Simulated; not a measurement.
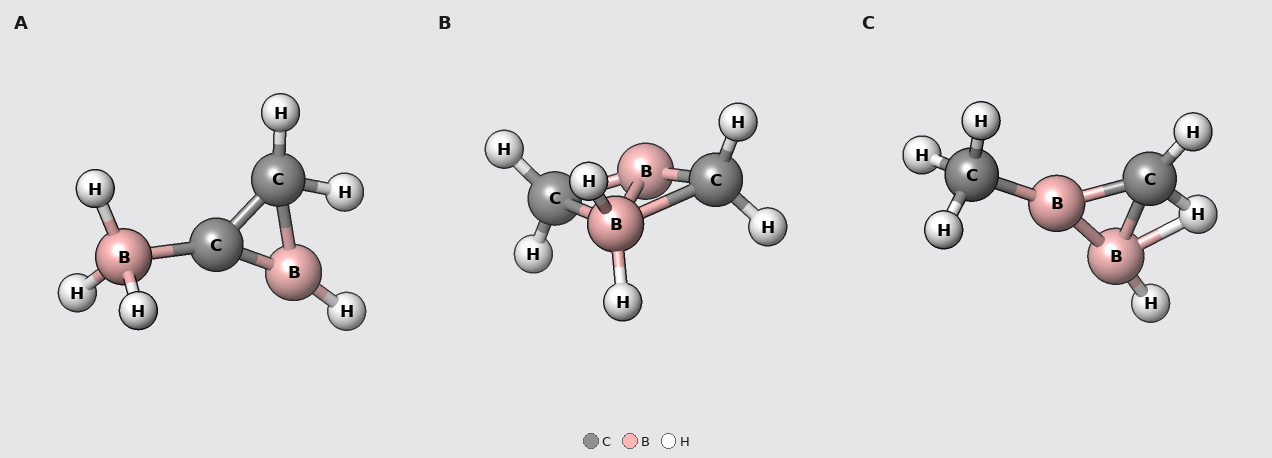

3 stationary structures of one formula. Geometries: PBE0-D4/def2-TZVP. Electronic energies: B3LYP-D4/def2-TZVPP, without zero-point energy. No frequency run is at hand to confirm each as a minimum. Each is one conformer, not always the lowest.

### Rank them by energy, lowest first.

B is lowest; C lies 0.371 eV above it, A lies 2.150 eV above it.

Timing: 3 timed runs behind this (B3LYP-D4/def2-TZVPP; inputs of 10 atoms) needed 3 to 3.2 s of wall time each, on 2 threads of Arm Neoverse V1. The hosts were shared with other jobs. The program was a development build.
